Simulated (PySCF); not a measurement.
# Si4H9O3: geometry relaxation

- system: Si4H9O3, multiplicity 2, SMILES [SiH3]O[Si](O[SiH3])O[SiH3]
- method: PBE0-D3(BJ)/def2-SVP geometry optimisation, gas phase (PySCF 2.14.0)

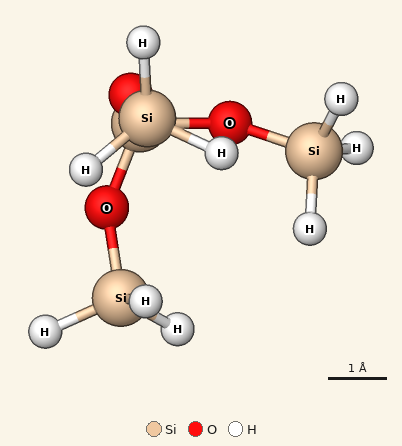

Fig. 1: The input geometry (ball-and-stick view, seen at a tilt). Bond lengths as drawn: H–Si 1.44 to 1.50 Å and O–Si 1.58 to 1.66 Å.

**Input**
```
{"job": {"xc": "PBE0", "basis": "def2-SVP", "d3": "d3bj", "grid": 2, "kind": "geom", "shake": 0.01}, "charge": 0, "multiplicity": 2}
Si     0.087997     1.050456     1.297882
O      1.429243     0.211166     1.239030
Si     2.133988    -1.054719     0.510431
O     -1.160888     0.088430     1.492047
Si    -2.073364    -1.080868     0.755462
O     -0.111217     1.917965    -0.080014
Si    -0.096241     1.780197    -1.698945
H      3.582179    -0.781038     0.766220
H      1.669946    -2.265188     1.188930
H      1.828816    -1.072170    -0.900396
H     -1.199781    -1.971269     0.017178
H     -3.021555    -0.414937    -0.116572
H     -2.730746    -1.731069     1.890083
H      1.271089     1.765404    -2.136050
H     -0.826461     2.977346    -2.101675
H     -0.794457     0.568978    -2.101466
```

The first line tells a small driver script what to run in PySCF; the rest is the geometry in Å.

Hardware: 1 CPU thread, shared host.

Command:
```bash
OMP_NUM_THREADS=1 python <driver script> task.json out
```

**Output**
```
step   0  E = -1387.94531690  max force = 0.056805
step   1  E = -1387.96479896  max force = 0.006321
step   2  E = -1387.96511018  max force = 0.003178
step   3  E = -1387.96513683  max force = 0.000800
step   4  E = -1387.96514126  max force = 0.000415
optimisation converged
```

**Trajectory as extended XYZ (Å, eV, eV/Å), 5 frames, from step=0 to step=4**
```
16
Properties=species:S:1:pos:R:3:forces:R:3 step=0 energy=-37767.91579
Si    0.0880    1.0505    1.2979   -0.4197   2.9210   0.7938
O     1.4292    0.2112    1.2390    1.0800  -0.1031   0.2777
Si    2.1340   -1.0547    0.5104    1.4777  -0.3008   0.6242
O    -1.1609    0.0884    1.4921   -1.3108  -1.0819   0.2407
Si   -2.0734   -1.0809    0.7555   -0.0295   0.4881   0.9168
O    -0.1112    1.9180   -0.0800    0.0668  -0.0274   1.0439
Si   -0.0962    1.7802   -1.6989   -0.5617   0.5807  -0.0279
H     3.5822   -0.7810    0.7662    0.0457  -0.4219  -0.2639
H     1.6700   -2.2652    1.1889   -0.0774  -0.6278   0.0618
H     1.8288   -1.0722   -0.9004   -0.2105  -0.1155  -1.0076
H    -1.1998   -1.9713    0.0172    0.4283  -0.6308  -0.5002
H    -3.0216   -0.4149   -0.1166   -0.5953   0.1751  -0.5984
H    -2.7308   -1.7311    1.8901   -0.3862  -0.5209   0.1258
H     1.2711    1.7654   -2.1361    1.0534  -0.0481  -0.6242
H    -0.8265    2.9773   -2.1017   -0.2272   0.4116  -0.6910
H    -0.7945    0.5690   -2.1015   -0.3336  -0.6983  -0.3715
16
Properties=species:S:1:pos:R:3:forces:R:3 step=1 energy=-37768.44593
Si    0.0738    1.1099    1.3496   -0.0998   0.2907  -0.1264
O     1.4523    0.2225    1.2681    0.2941  -0.2059  -0.0449
Si    2.2296   -1.0693    0.5563    0.0275   0.2062   0.2496
O    -1.2089    0.0987    1.5322   -0.2311  -0.2148   0.0235
Si   -2.1448   -1.0857    0.8242    0.1117   0.2200   0.2111
O    -0.1139    1.9608   -0.0570    0.0254  -0.0322  -0.0424
Si   -0.1036    1.8669   -1.7217   -0.1609   0.0863   0.3251
H     3.6987   -0.8968    0.7441   -0.0386  -0.0234  -0.0139
H     1.7808   -2.3378    1.1922   -0.0076  -0.0761   0.0066
H     1.9064   -1.0977   -0.8921   -0.0306  -0.0355  -0.2030
H    -1.2673   -2.0078    0.0571    0.0722  -0.1320  -0.0958
H    -3.1303   -0.4644   -0.0960   -0.1011   0.0346  -0.0978
H    -2.8531   -1.8294    1.8989   -0.0230  -0.0393   0.0126
H     1.2892    1.8384   -2.2198    0.2230  -0.0002  -0.1017
H    -0.8173    3.0542   -2.2604   -0.0057   0.0378  -0.0410
H    -0.8030    0.6261   -2.1536   -0.0553  -0.1162  -0.0615
16
Properties=species:S:1:pos:R:3:forces:R:3 step=2 energy=-37768.45440
Si    0.0687    1.1059    1.3438   -0.0402   0.1634  -0.0060
O     1.4557    0.2216    1.2670    0.1037  -0.1031  -0.0429
Si    2.2403   -1.0659    0.5600   -0.0264   0.0554   0.0467
O    -1.2179    0.0944    1.5346   -0.0662  -0.0991  -0.0109
Si   -2.1599   -1.0852    0.8326    0.0256   0.0534   0.0307
O    -0.1159    1.9611   -0.0584    0.0028  -0.0444  -0.0173
Si   -0.0988    1.8737   -1.7207   -0.0178   0.0082   0.0508
H     3.7062   -0.8911    0.7507    0.0039  -0.0017  -0.0018
H     1.7984   -2.3431    1.1923   -0.0022  -0.0059  -0.0096
H     1.9250   -1.1055   -0.9008   -0.0024  -0.0092  -0.0101
H    -1.2930   -2.0212    0.0522   -0.0044  -0.0081  -0.0061
H    -3.1583   -0.4642   -0.0861   -0.0001  -0.0034  -0.0081
H    -2.8645   -1.8329    1.9100   -0.0001  -0.0049  -0.0054
H     1.3067    1.8505   -2.2207    0.0093   0.0004  -0.0072
H    -0.8097    3.0631   -2.2655    0.0092  -0.0007  -0.0021
H    -0.7945    0.6273   -2.1689    0.0053  -0.0002  -0.0007
16
Properties=species:S:1:pos:R:3:forces:R:3 step=3 energy=-37768.45512
Si    0.0666    1.1124    1.3504   -0.0164   0.0297  -0.0318
O     1.4542    0.2247    1.2691    0.0412  -0.0306  -0.0040
Si    2.2340   -1.0622    0.5591   -0.0181   0.0144   0.0049
O    -1.2185    0.0953    1.5375   -0.0127  -0.0317   0.0158
Si   -2.1571   -1.0816    0.8300    0.0007   0.0121  -0.0071
O    -0.1169    1.9609   -0.0546   -0.0085  -0.0062   0.0029
Si   -0.0950    1.8678   -1.7154    0.0130  -0.0020  -0.0081
H     3.7010   -0.8922    0.7459    0.0026   0.0010   0.0009
H     1.7907   -2.3414    1.1874   -0.0008   0.0016  -0.0040
H     1.9155   -1.1013   -0.9025    0.0020  -0.0010   0.0114
H    -1.2904   -2.0142    0.0436   -0.0063   0.0062   0.0048
H    -3.1570   -0.4593   -0.0873    0.0070  -0.0030   0.0021
H    -2.8609   -1.8379    1.9020    0.0005   0.0007  -0.0020
H     1.3130    1.8456   -2.2126   -0.0133   0.0005   0.0058
H    -0.8049    3.0541   -2.2683    0.0037  -0.0002   0.0028
H    -0.7858    0.6178   -2.1622    0.0052   0.0085   0.0056
16
Properties=species:S:1:pos:R:3:forces:R:3 step=4 energy=-37768.45524
Si    0.0651    1.1107    1.3481   -0.0027   0.0051  -0.0044
O     1.4544    0.2234    1.2692   -0.0036   0.0055   0.0023
Si    2.2349   -1.0634    0.5619   -0.0030  -0.0047  -0.0053
O    -1.2200    0.0926    1.5376    0.0214  -0.0024   0.0132
Si   -2.1608   -1.0813    0.8297   -0.0104  -0.0030  -0.0145
O    -0.1179    1.9595   -0.0562   -0.0108  -0.0109   0.0115
Si   -0.0920    1.8698   -1.7167    0.0130   0.0009  -0.0197
H     3.7020   -0.8930    0.7499   -0.0007   0.0001   0.0016
H     1.7911   -2.3426    1.1894   -0.0006   0.0003   0.0002
H     1.9184   -1.1044   -0.8998    0.0016   0.0009   0.0047
H    -1.2975   -2.0127    0.0389   -0.0010   0.0024   0.0022
H    -3.1619   -0.4564   -0.0842    0.0022   0.0000   0.0002
H    -2.8628   -1.8402    1.9011   -0.0008   0.0017  -0.0001
H     1.3167    1.8509   -2.2108   -0.0054   0.0000   0.0040
H    -0.8019    3.0561   -2.2689    0.0006   0.0013   0.0020
H    -0.7793    0.6195   -2.1668    0.0001   0.0028   0.0021
```

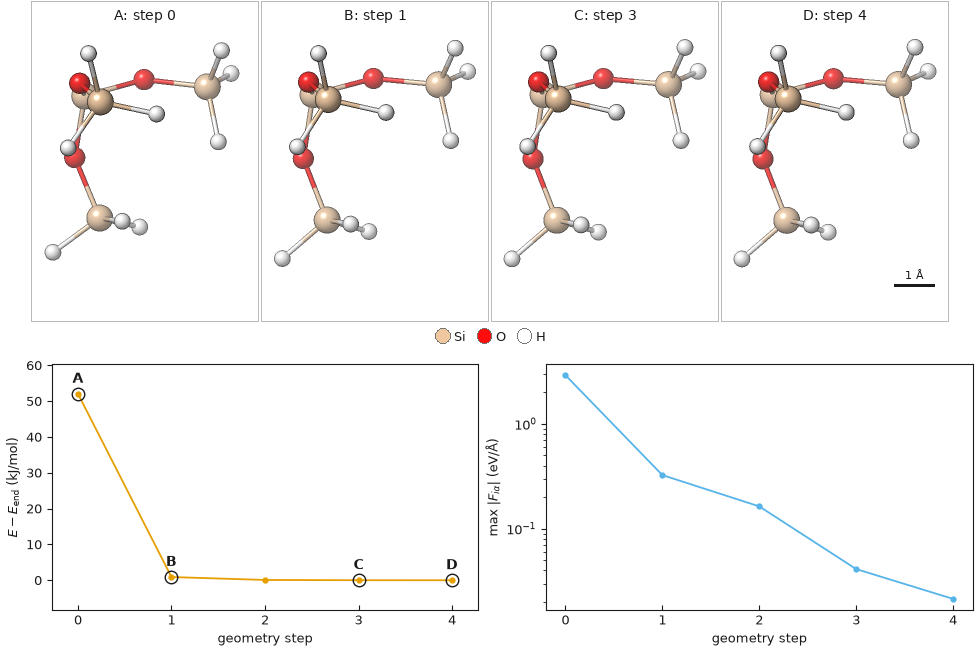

Fig. 2: Frames of the relaxation (ball-and-stick view, seen at a tilt) above the curves, on which the letters mark them (steps are counted from 0).

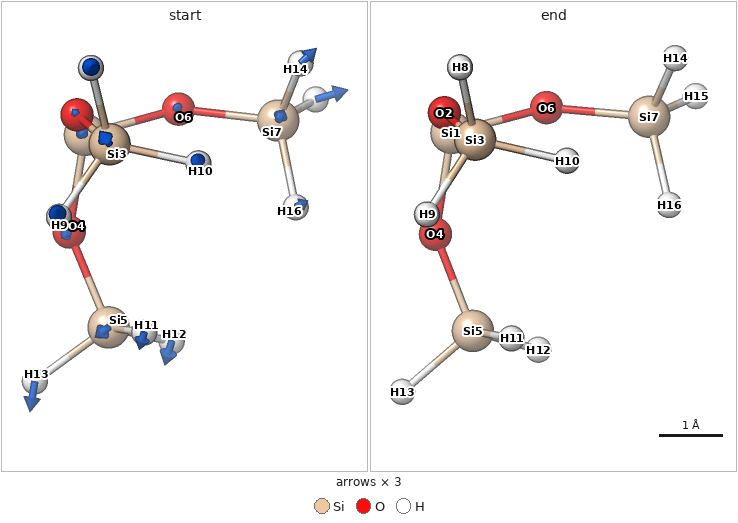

Fig. 3: Before (left) and after (right) the relaxation, at one scale (ball-and-stick view, seen at a tilt). The blue arrows give the displacements, magnified 3 times. The largest move after the best rigid fit is that of H15, 0.19 Å. By element the largest moves are H 0.19 Å, Si 0.12 Å, O 0.07 Å. Distances before and after: Si1–O2 1.583 → 1.650 Å, Si1–O4 1.588 → 1.650 Å, Si7–H14 1.436 → 1.493 Å, Si3–H10 1.444 → 1.496 Å. Among the angles that change: O4–Si5–H13 102.5° → 108.7°, H14–Si7–H15 113.6° → 109.7°, H11–Si5–H13 113.1° → 109.6°. After 4 geometry steps the energy has fallen by 52.0 kJ/mol. Largest force component: 2.9 eV/Å at the start, 0.021 eV/Å at the end. (Atoms are counted from 1 in the order of the input.)

**Results in brief**

| quantity | value |
| --- | --- |
| outcome | converged |
| total energy | −1387.965141 hartree |
| ⟨S²⟩ | 0.751 |
| dipole moment | 1.14 D |
| point group | C3 |
| wall time | 2.2 min |
| peak memory | 0.89 GiB |

Hardware: one thread of Intel Xeon Platinum 8375C. The machine was shared with other jobs.
